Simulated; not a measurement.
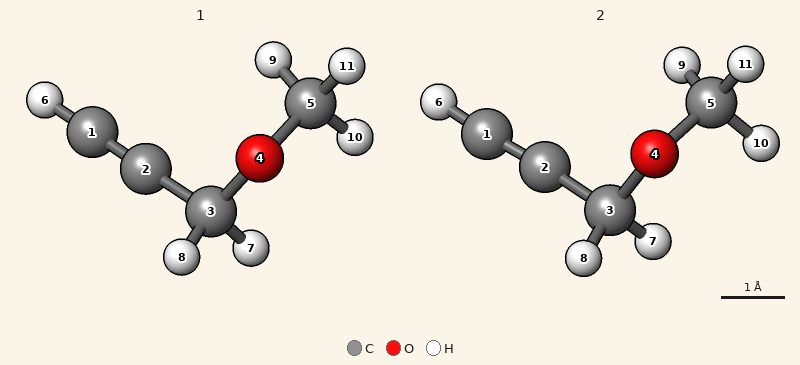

Two geometries of C4H6O (coarse preliminary run), drawn at one scale. One is the start of a relaxation, the other its converged end. A ball-and-stick model, seen at a tilt.

The calculation used RKS PBE-D4/def2-SVP. Settings: force threshold 0.03 eV/Å; at most 200 steps.

### Which of the two is the end point?

Structure 1 is the relaxed one. The start comes from a force field. The largest move after the best rigid fit is that of H10, 0.23 Å. Largest moves by element: H 0.23 Å, O 0.11 Å, C 0.11 Å. Some distances before and after: C3–H7 1.081 → 1.121 Å, C3–O4 1.445 → 1.413 Å, C5–H10 1.143 → 1.118 Å, C1–C2 1.199 → 1.223 Å. Among the angles between lasting bonds that change: H9–C5–H11 113.4° → 108.7°, C1–C2–C3 174.7° → 178.9°, C2–C1–H6 175.4° → 179.4°. After 5 accepted moves (6 points after the start) the energy has fallen by 0.142 eV. The largest force component goes from 2.2 to 0.02 eV/Å. The line search rejected the trial step at point 3 of the run, counted from 0.

Cost: the run behind this (11 atoms in its input) took 6 s (wall time) on 4 threads of AMD EPYC 7B13. The command was `dft run in.yaml --threads 4 --pin off --events-out ev --progress --plain --max-ram 10444MiB`. The host was shared, so the time is rough. The program was a development build.
